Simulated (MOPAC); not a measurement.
**C5H11As2Rh (RhCp(AsH3)2) at PM7-HH (COSMO ε = 20, surface segments 12)**

Aim: the energy change on altering one bond length of C5H11As2Rh (RhCp(AsH3)2) at PM7-HH (COSMO ε = 20, surface segments 12), from 2 runs. Input form: an ASE script.

Program for the calculation: MOPAC 23.2.5.

7 further runs of the same task are left out: 4 that didn't finish, 3 set aside as unsound or not needed.

**1. Starting point**

The species is C5H11As2Rh (19 atoms), meant as a singlet with charge 0. As SMILES, `[AsH3]->[Rh+]1234(<-[AsH3])<-[cH]5[cH]->1[cH]->2[cH-]->3[cH]->45`. The shape comes from GFN2-xTB, which is rough for such elements, and wasn't checked as a minimum. This is one conformer, not always the lowest.

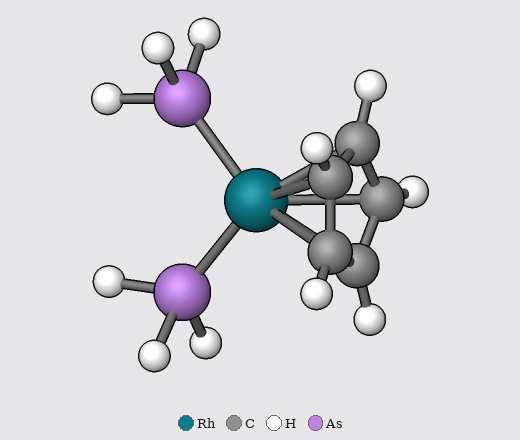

Viewed from a chosen angle; rhodium blue, carbon grey, hydrogen white, arsenic purple.

**2. A single-point energy at PM7-HH (COSMO ε = 20, surface segments 12)**

run.py reads:

```python
from ase.calculators.mopac import MOPAC
from ase import Atoms

molecule = Atoms(
    ['Rh', 'C', 'C', 'C', 'C', 'C', 'H', 'H', 'H', 'H', 'H', 'As', 'H', 'H', 'H', 'As', 'H', 'H', 'H'],
    positions=[
        [0.000940, -0.048200, -0.275310],
        [-1.157300, -0.346540, 1.599650],
        [-0.666460, 1.008810, 1.738430],
        [0.713650, 0.953280, 1.750040],
        [1.097170, -0.437580, 1.621700],
        [-0.064600, -1.234740, 1.699320],
        [-2.200060, -0.622160, 1.700640],
        [-1.287580, 1.880170, 1.875760],
        [1.400230, 1.772070, 1.898800],
        [2.112500, -0.795110, 1.742620],
        [-0.109000, -2.307820, 1.795890],
        [1.806270, -0.052910, -1.738330],
        [2.915570, 0.953150, -1.709560],
        [1.726100, 0.024060, -3.229690],
        [2.810360, -1.162570, -1.814340],
        [-1.774760, 0.075240, -1.770010],
        [-1.662600, 0.072550, -3.260940],
        [-2.770700, 1.192720, -1.811310],
        [-2.889720, -0.924420, -1.813350],
    ],
)
pm = MOPAC(label="job", method="PM7-HH", task="1SCF GRADIENTS EPS=20 SHIFT=1 DISP SYMMETRY NSPA=12 ITRY=100 MULLIK THREADS=1 AUX(PRECISION=6)", charge=0)
molecule.calc = pm
e = molecule.get_potential_energy()
print("E =", round(e, 6), "eV")
print("forces (eV/A):")
for sym, f in zip(molecule.get_chemical_symbols(), molecule.get_forces()):
    print(f"{sym:2s} {f[0]:10.5f} {f[1]:10.5f} {f[2]:10.5f}")
```

On the command line:

```sh
$ export ASE_MOPAC_COMMAND="mopac PREFIX.mop > /dev/null 2>&1"
$ python run.py
```

The program printed:

```text
E = 22.005303 eV
forces (eV/A):
Rh   -0.46083   -1.53696   40.38306
C    -1.09801   -0.10227    0.57421
C    -0.78062    0.51904    0.34723
C     0.81914    0.44446    0.36288
C     1.06759   -0.17402    0.60191
C    -0.03599   -0.83393    0.42334
H     0.20235    0.06562   -0.30204
H     0.10656   -0.18926   -0.20974
H    -0.11468   -0.17647   -0.21309
H    -0.19098    0.07547   -0.30680
H     0.01467    0.24862   -0.15981
As   25.64088   -0.07218  -20.89154
H     0.02408    0.65198    0.42277
H    -0.54675    0.04710   -0.43232
H    -0.04786   -0.68364    0.34776
As  -25.16174    1.74747  -21.28976
H     0.55105   -0.03796   -0.42974
H     0.04550    0.67648    0.39737
H    -0.03437   -0.66956    0.37430
```

The calculator wrote job.mop:

```
PM7-HH 1SCF GRADIENTS EPS=20 SHIFT=1 DISP SYMMETRY NSPA=12 ITRY=100 MULLIK THREADS=1 AUX(PRECISION=6) RELSCF=0.0001 
Title: ASE calculation

 Rh 0.00094 1 -0.0482 1 -0.27531 1
 C  -1.1573 1 -0.34654 1 1.59965 1
 C  -0.66646 1 1.00881 1 1.73843 1
 C  0.71365 1 0.95328 1 1.75004 1
 C  1.09717 1 -0.43758 1 1.6217 1
 C  -0.0646 1 -1.23474 1 1.69932 1
 H  -2.20006 1 -0.62216 1 1.70064 1
 H  -1.28758 1 1.88017 1 1.87576 1
 H  1.40023 1 1.77207 1 1.8988 1
 H  2.1125 1 -0.79511 1 1.74262 1
 H  -0.109 1 -2.30782 1 1.79589 1
 As 1.80627 1 -0.05291 1 -1.73833 1
 H  2.91557 1 0.95315 1 -1.70956 1
 H  1.7261 1 0.02406 1 -3.22969 1
 H  2.81036 1 -1.16257 1 -1.81434 1
 As -1.77476 1 0.07524 1 -1.77001 1
 H  -1.6626 1 0.07255 1 -3.26094 1
 H  -2.7707 1 1.19272 1 -1.81131 1
 H  -2.88972 1 -0.92442 1 -1.81335 1
```

Wall time 0.3 s (1 thread of Arm Neoverse N1, shared host).

**3. The distorted shape, same level**

mol.xyz reads:

```xyz
19

Rh     0.996943    -1.165751    -0.234007
C     -0.161297    -1.464091     1.640953
C      0.329543    -0.108741     1.779733
C      1.709653    -0.164271     1.791343
C      2.093173    -1.555131     1.663003
C      0.931403    -2.352291     1.740623
H     -1.204057    -1.739711     1.741943
H     -0.291577     0.762619     1.917063
H      2.396233     0.654519     1.940103
H      3.108503    -1.912661     1.783923
H      0.887003    -3.425371     1.837193
As     2.802273    -1.170461    -1.697027
H      3.911573    -0.164401    -1.668257
H      2.722103    -1.093491    -3.188387
H      3.806363    -2.280121    -1.773037
As    -0.778757    -1.042311    -1.728707
H     -0.666597    -1.045001    -3.219637
H     -2.770700     1.192720    -1.811310
H     -1.893717    -2.041971    -1.772047
```

mopac_ase.py reads:

```python
from ase.calculators.mopac import MOPAC
from ase.io import read

atoms = read("mol.xyz")
calc = MOPAC(label="job", method="PM7-HH", task="1SCF GRADIENTS SHIFT=1 SYMMETRY MULLIK DISP ITRY=100 NSPA=12 EPS=20 AUX(PRECISION=9) THREADS=1")
atoms.calc = calc
epot = atoms.get_potential_energy()
print("energy / eV: %.6f" % epot)
homo, lumo = calc.get_homo_lumo_levels()
print(f"HOMO {homo:.3f} eV, LUMO {lumo:.3f} eV, gap {lumo - homo:.3f} eV")
print("heat of formation (kcal/mol): %.4f" % (calc.get_final_heat_of_formation() / 0.0433641153))
```

On the command line:

```sh
$ export ASE_MOPAC_COMMAND="mopac PREFIX.mop > /dev/null 2>&1"
$ python mopac_ase.py
```

The program printed:

```text
energy / eV: 26.701826
HOMO -6.803 eV, LUMO -0.628 eV, gap 6.175 eV
heat of formation (kcal/mol): 615.7586
```

The calculator wrote job.mop:

```
PM7-HH 1SCF GRADIENTS SHIFT=1 SYMMETRY MULLIK DISP ITRY=100 NSPA=12 EPS=20 AUX(PRECISION=9) THREADS=1 RELSCF=0.0001 
Title: ASE calculation

 Rh 0.996943 1 -1.165751 1 -0.234007 1
 C  -0.161297 1 -1.464091 1 1.640953 1
 C  0.329543 1 -0.108741 1 1.779733 1
 C  1.709653 1 -0.164271 1 1.791343 1
 C  2.093173 1 -1.555131 1 1.663003 1
 C  0.931403 1 -2.352291 1 1.740623 1
 H  -1.204057 1 -1.739711 1 1.741943 1
 H  -0.291577 1 0.762619 1 1.917063 1
 H  2.396233 1 0.654519 1 1.940103 1
 H  3.108503 1 -1.912661 1 1.783923 1
 H  0.887003 1 -3.425371 1 1.837193 1
 As 2.802273 1 -1.170461 1 -1.697027 1
 H  3.911573 1 -0.164401 1 -1.668257 1
 H  2.722103 1 -1.093491 1 -3.188387 1
 H  3.806363 1 -2.280121 1 -1.773037 1
 As -0.778757 1 -1.042311 1 -1.728707 1
 H  -0.666597 1 -1.045001 1 -3.219637 1
 H  -2.7707 1 1.19272 1 -1.81131 1
 H  -1.893717 1 -2.041971 1 -1.772047 1
```

Wall time 0.99 s (1 thread of Arm Neoverse N1, shared host).

**4. Summary of results**

Level: PM7-HH (COSMO ε = 20, surface segments 12).

| quantity | value |
| --- | --- |
| first shape: total energy | -51.46998 Eh |
| first shape: dipole moment | 8.88 D |
| first shape: HOMO energy | -7.44 eV |
| first shape: LUMO energy | -0.70 eV |
| first shape: HOMO–LUMO gap | 6.74 eV |
| first shape: dispersion energy | -3.96 kJ/mol |
| first shape: heat of formation at this unrelaxed shape | 507.5 kcal/mol |
| first shape: largest force on an atom | 40.415 eV/Å |
| distorted shape: total energy | -51.29622 Eh |
| distorted shape: dipole moment | 14.73 D |
| distorted shape: HOMO energy | -6.80 eV |
| distorted shape: LUMO energy | -0.63 eV |
| distorted shape: HOMO–LUMO gap | 6.17 eV |
| distorted shape: dispersion energy | -3.69 kJ/mol |
| distorted shape: heat of formation at this unrelaxed shape | 615.8 kcal/mol |
| distorted shape: largest force on an atom | 40.060 eV/Å |
| energy change with the As16–H18 bond stretched from 1.497 to 2.995 Å | 4.697 eV |

**Reading.** One bond (distorted shape) is far stretched, which a spin-restricted single reference describes badly. With the As16–H18 bond stretched from 1.497 to 2.995 Å the energy rises by 4.70 eV (108 kcal/mol). The first shape isn't relaxed at this level, so the change isn't measured from a minimum. A restricted reference can't describe the breaking bond well at this length. The largest force (first shape) is 40.41 eV/Å: too large for a shape near rest, so the state or the gradient is in doubt.
